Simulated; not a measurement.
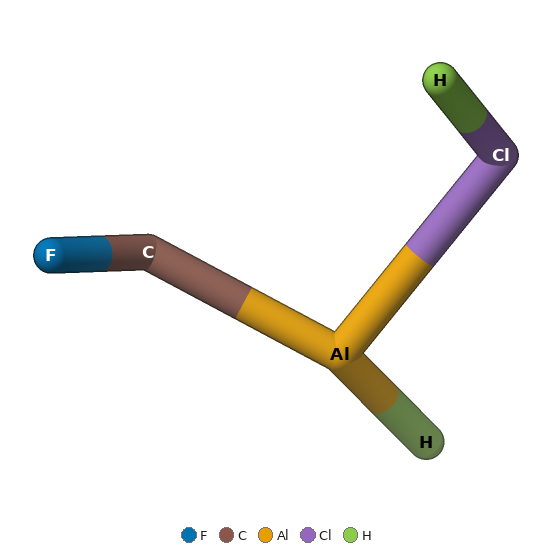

Charge +1, singlet. The computed structure is the end point of a PBE0-D4/def2-TZVP optimisation. No frequency run is at hand to confirm it as a minimum. Method: RKS PBE0-D4/def2-TZVPP.

**Estimate the LUMO energy (Kohn–Sham orbital).**

−8.67 eV.

**Give the HOMO energy (Kohn–Sham orbital) at this level.**

−11.50 eV.

Time and hardware: the PBE0-D4/def2-TZVPP run behind this (6 atoms in its input) took 1.9 s of wall time on 2 threads of Intel Xeon Platinum 8488C. The host was shared, and the program was a development build.
